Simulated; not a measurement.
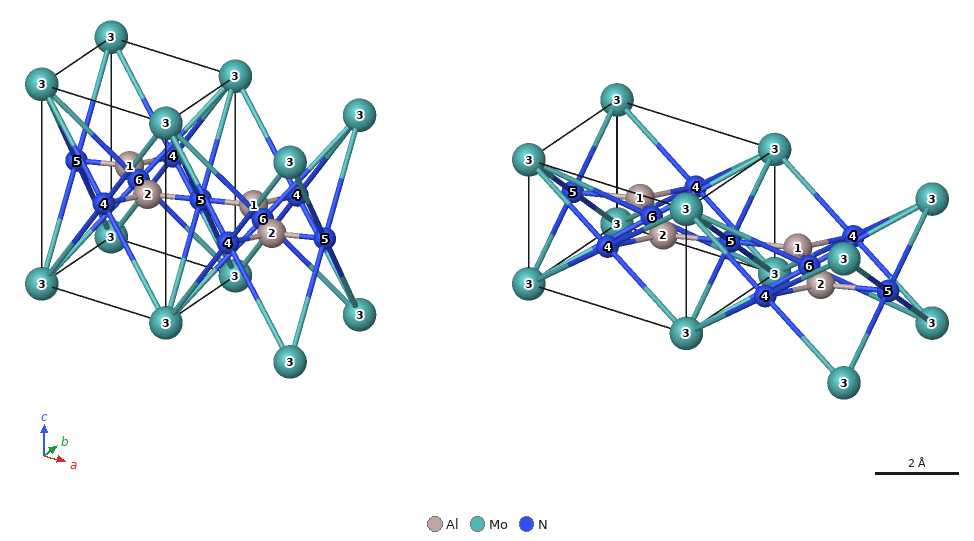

Two geometries of crystalline Al₂MoN₃ (a generated structure, set up in P6/mmm) (coarse preliminary run), drawn at one scale. One is the start of a relaxation, the other its converged end. The picture is a ball-and-stick view of the cell of the calculation, repeated 2 × 1 × 1 with one cell outlined, seen slightly off an axis.

The calculation used DFT PBE, scalar-relativistic, plane waves, PAW. Settings: plane-wave cutoff 420 eV; k-point mesh 6 × 6 × 4; occupations gaussian; smearing width 0.1 eV; collinear spin; cell and atoms relaxed; force threshold 0.04 eV/Å; at most 70 steps.

> Which geometry has the lower energy?

The right one is the relaxed one. No atom moves by more than 0.005 Å relative to the cell. The drawn cell changes as follows: a = b 4.757 → 6.039 Å (+27.0 %), c 5.006 → 3.112 Å (−37.8 %); the volume changes by +0.2 %. Among the contacts that change: Al1–N4 1.373 → 1.743 Å, Mo3–N4 3.453 → 3.397 Å. The space group stays P6/mmm (No. 191). Over 14 accepted moves (17 points after the start) the energy falls by 25.748 eV per cell of the calculation. All forces vanish by symmetry, so only the cell relaxes. Pressure: 123.71 GPa at the start and 0.12 GPa at the end. The line search rejected the trial step at point 11 of the run, counted from 0. The SCF was repeated twice at an unchanged geometry on a basis and grid sized afresh for the cell, which shifted the energy by 0.695 eV per cell of the calculation at most. The run took 2.3 min on 1 thread of Intel(R) Xeon(R) Processor @ 2.70GHz (shared host), peak memory 0.45 GiB.
